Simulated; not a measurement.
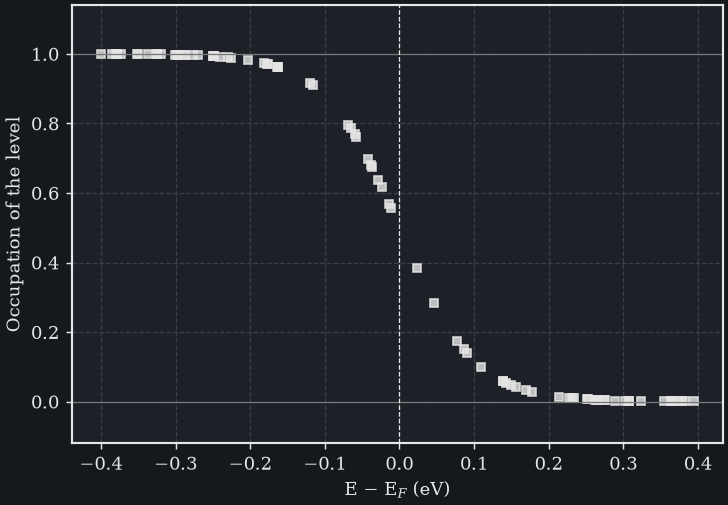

Occupations of the one-electron levels of the k mesh against their energy, from a run on MoS₂, space group P1, 12 atoms in the cell, SiO2-122 type type, with the program.

### Name the smearing function and its width.

Fermi-Dirac smearing with a width of 0.05 eV. The occupations stay between 0 and 1 and have long exponential tails; the slope at the Fermi level is 1/(4 × width).

The PBEsol relaxation behind this (12 atoms in its input) took 71 s on one NVIDIA H100 GPU, with 2 threads of AMD EPYC 7R13 (Zen 3). The host was shared, and the program was a development build.
